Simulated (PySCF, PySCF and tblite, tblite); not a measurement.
# Se₆: conformers and averaged spectra

Aim: find the conformers of Se₆ (`[Se]1[Se][Se][Se][Se][Se]1`), weigh them, and average their properties.

Programs: PySCF 2.14.0 with density-fitted response routines of our own, and tblite 0.8.0. All values are computed, except where a source is named. Atoms count from 0 throughout.

## Step 1: The molecule as given

6 atoms, charge 0, multiplicity 1; geometry from: UFF geometry.

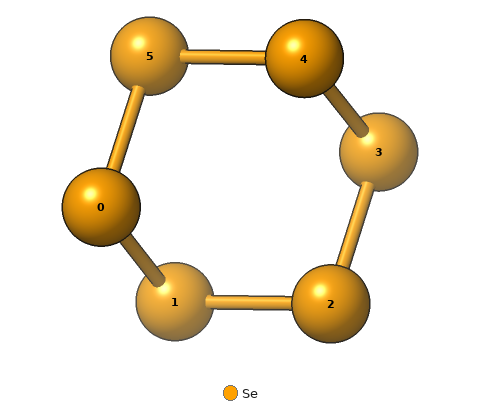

The starting geometry (selenium orange), atoms numbered.

## Step 2: GFN2-xTB relaxation, conformer 1

What the job is given:

```
{"job": {"xc": "GFN2-xTB", "basis": "xTB", "kind": "relax"}, "charge": 0, "multiplicity": 1}
Se    -1.294100     1.419500     0.744500
Se    -1.943400    -0.466000    -0.559800
Se    -0.493900    -1.868500     0.742000
Se     1.300900    -1.415300    -0.757500
Se     1.936400     0.468400     0.554000
Se     0.497100     1.863800    -0.744800
```

Command:

```bash
$ OMP_NUM_THREADS=1 python ens_run.py task.json out
```

One launch serves the whole session.

What it wrote:

```text
step      E/eV     max force
  0    -522.45773    1.314
  1    -522.59183    1.162
  2    -523.12642    0.821
  3    -523.18024    0.694
  4    -523.26709    0.160
  5    -523.26996    0.046
  6    -523.27017    0.015
  7    -523.27017    0.015
  8    -523.27019    0.013
  9    -523.27021    0.004
```

Hardware: 1 thread of Intel Xeon 6975P-C, shared host.

Relaxing gained 0.812 eV and moved the atoms by 0.24 Å on average (rms).

## Step 3: Shieldings, conformer 1: B97-2/pcSseg-1 in tetrahydrofuran

What the job is given:

```
{"job": {"xc": "B97-2", "basis": "pcSseg-1", "solvent": "tetrahydrofuran", "kind": "nmr", "pop": true}, "charge": 0, "multiplicity": 1}
Se    -1.424143     1.535248     0.582004
Se    -2.082835    -0.506678    -0.373311
Se    -0.556913    -2.022577     0.570528
Se     1.425178    -1.533436    -0.590426
Se     2.083156     0.507161     0.368080
Se     0.558680     2.022273    -0.578450
```

What it wrote:

```text
coarse grid: 43992 points
cycle   1  E = -14411.6591882534  dE = -5.203e+00  |g| = 1.434e+00  |ddm| = 3.734e+00
cycle   2  E = -14411.6718872067  dE = -1.270e-02  |g| = 7.928e-01  |ddm| = 6.625e-01
cycle   3  E = -14411.7041328442  dE = -3.225e-02  |g| = 1.878e-01  |ddm| = 5.491e-01
cycle   4  E = -14411.7071717817  dE = -3.039e-03  |g| = 2.161e-02  |ddm| = 1.568e-01
cycle   5  E = -14411.7073225391  dE = -1.508e-04  |g| = 1.604e-03  |ddm| = 2.714e-02
cycle   6  E = -14411.7073231122  dE = -5.731e-07  |g| = 2.237e-04  |ddm| = 2.637e-03
final grid: 78448 points
cycle   7  E = -14411.7073231859  dE = -6.809e-08  |g| = 2.278e-04  |ddm| = 1.178e-03
cycle   8  E = -14411.7073231847  dE =  1.226e-09  |g| = 2.385e-04  |ddm| = 3.875e-04
cycle   9  E = -14411.7073231904  dE = -5.715e-09  |g| = 3.978e-05  |ddm| = 2.296e-04
cycle  10  E = -14411.7073231908  dE = -3.492e-10  |g| = 5.980e-06  |ddm| = 5.324e-05
converged SCF energy = -14411.7073231908

GIAO shielding tensors (ppm)
atom      isotropic    diamagn.    paramagn.     s11        s22        s33       span
  0 Se    1046.965    2995.226   -1948.261    616.359    951.020   1573.514    957.155
  1 Se    1047.840    2995.227   -1947.387    616.835    951.192   1575.493    958.658
  2 Se    1047.390    2995.234   -1947.844    616.466    951.532   1574.171    957.706
  3 Se    1046.088    2995.225   -1949.138    615.103    950.781   1572.380    957.277
  4 Se    1047.982    2995.243   -1947.260    616.620    953.424   1573.903    957.283
  5 Se    1047.452    2995.231   -1947.779    616.448    952.217   1573.691    957.242
```

Wall time 60 s (1 thread of Intel Xeon 6975P-C, shared host); peak memory 1.4 GiB.

Key values: HOMO -6.56 eV, LUMO -2.68 eV; dipole 0.00 D.

The fields below are evaluated on a grid from the run's orbitals.

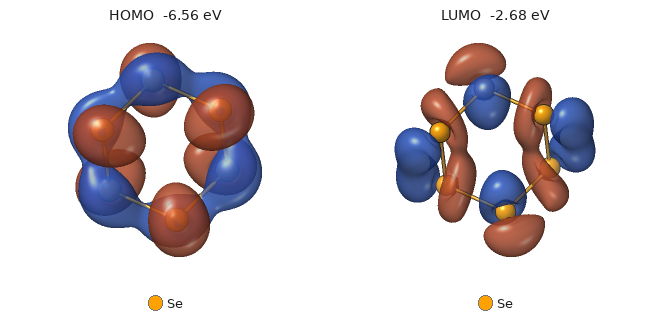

Frontier orbitals at B97-2/pcSseg-1; each surface holds 70 % of the orbital's density, blue and red mark the sign.

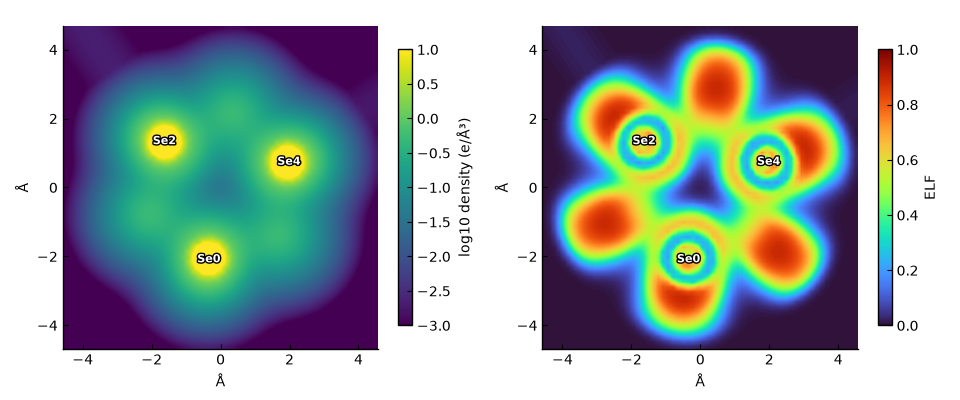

Density (left) and ELF (right) in a plane through or near 3 of the atoms.

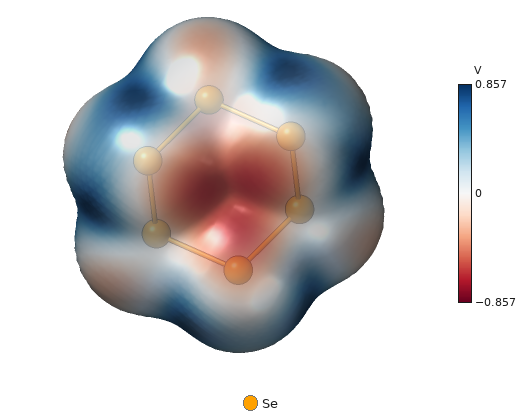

Electrostatic potential on the surface of density 0.002 e/bohr³; red is low, blue high. It runs from -0.64 to 0.86 V.

## Step 4: Single-point energy, conformer 1: PBE0/def2-SVP in tetrahydrofuran

What the job is given:

```
{"job": {"xc": "PBE0", "basis": "def2-SVP", "solvent": "tetrahydrofuran", "kind": "sp"}, "charge": 0, "multiplicity": 1}
Se    -1.424143     1.535248     0.582004
Se    -2.082835    -0.506678    -0.373311
Se    -0.556913    -2.022577     0.570528
Se     1.425178    -1.533436    -0.590426
Se     2.083156     0.507161     0.368080
Se     0.558680     2.022273    -0.578450
```

What it wrote:

```text
coarse grid: 43992 points
cycle   1  E = -14405.9651108127  dE = -4.572e+00  |g| = 3.042e-01  |ddm| = 3.667e+00
cycle   2  E = -14405.9690830038  dE = -3.972e-03  |g| = 2.496e-01  |ddm| = 3.467e-01
cycle   3  E = -14405.9771574550  dE = -8.074e-03  |g| = 1.895e-02  |ddm| = 2.337e-01
cycle   4  E = -14405.9772596962  dE = -1.022e-04  |g| = 7.419e-03  |ddm| = 3.454e-02
cycle   5  E = -14405.9772771881  dE = -1.749e-05  |g| = 7.749e-04  |ddm| = 1.050e-02
cycle   6  E = -14405.9772773938  dE = -2.057e-07  |g| = 1.333e-04  |ddm| = 1.499e-03
final grid: 78448 points
cycle   7  E = -14405.9772260827  dE = -5.752e-08  |g| = 9.541e-05  |ddm| = 9.704e-04
cycle   8  E = -14405.9772260828  dE = -1.492e-10  |g| = 9.926e-05  |ddm| = 2.423e-04
cycle   9  E = -14405.9772260853  dE = -2.510e-09  |g| = 1.820e-05  |ddm| = 1.453e-04
cycle  10  E = -14405.9772260854  dE = -8.731e-11  |g| = 6.672e-06  |ddm| = 3.443e-05
converged SCF energy = -14405.9772260854
```

Wall time 14 s (1 thread of Intel Xeon 6975P-C, shared host); peak memory 0.94 GiB.

Key values: HOMO -6.69 eV, LUMO -2.49 eV; dipole 0.00 D.

## Step 5: Boltzmann average: properties at B97-2/pcSseg-1 in tetrahydrofuran

What the job is given:

```
{"job": {"study": "conf", "smiles": "[Se]1[Se][Se][Se][Se][Se]1", "search": {"seed": 9860, "n_embed": 60, "ff_keep": 14, "window": 3.0, "nmax": 8, "temps": [200, 250, 298.15, 350, 400], "t_ref": 298.15, "order": 0.0005}, "level": {"nmr": {"xc": "B97-2", "basis": "pcSseg-1", "solvent": "tetrahydrofuran"}, "sp": {"xc": "PBE0", "basis": "def2-SVP", "solvent": "tetrahydrofuran"}}, "kind": "conf"}, "charge": 0, "multiplicity": 1}
Se    -1.424143     1.535248     0.582004
Se    -2.082835    -0.506678    -0.373311
Se    -0.556913    -2.022577     0.570528
Se     1.425178    -1.533436    -0.590426
Se     2.083156     0.507161     0.368080
Se     0.558680     2.022273    -0.578450
```

What it wrote:

```text
conformer  sym    E(xTB)   E(DFT)   G(298.15 K)  weight  dipole/D
    1     D3d     0.000    0.000    0.000   1.0000    0.003

mean shielding (ppm) by class
class atoms           200 K      250 K   298.15 K      350 K      400 K
  0 Se 0,1,2       1047.286   1047.286   1047.286   1047.286   1047.286
```

The search (ETKDG and KDG, UFF, GFN2-xTB) embedded 60 structures, kept 2 distinct ones after the force field and 1 after xTB; 1 was carried on (window 3.0 kcal/mol at the search's own energies). Energies: PBE0/def2-SVP in tetrahydrofuran with D3(BJ).

Conformer by conformer (298 K):

```csv
no.,group,mirror pair,ΔE xTB,ΔE DFT,ΔG,weight (%),μ (D),"A, B, C (GHz)"
1,D3d,no,0.00,0.00,0.00,100.0,0.00,"0.42, 0.42, 0.24"
```

Energies in kcal/mol. ΔG holds xTB vibrations and rotation, symmetry numbers and mirror pairs.

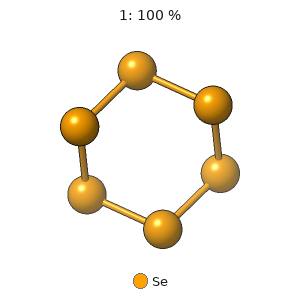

The one conformer.

No reference compound was run at this level, so these are shieldings, by class of atoms, at 298 K:

```csv
atoms,environment,average
"Se0, Se1, Se2 and 3 more","selenium bonded to 2 Se, in a 6-membered ring",1047
```

## Step 6: Results

| quantity | value |
| --- | --- |
| conformers | 1; the first in weight is no. 1 (D3d), 100 % at 298 K |
| root-mean-square dipole | 0.00 D |

The search found one conformer in the window, so the averages are its own values. Spin-orbit coupling is left out, which matters at and beside the heavy atoms.
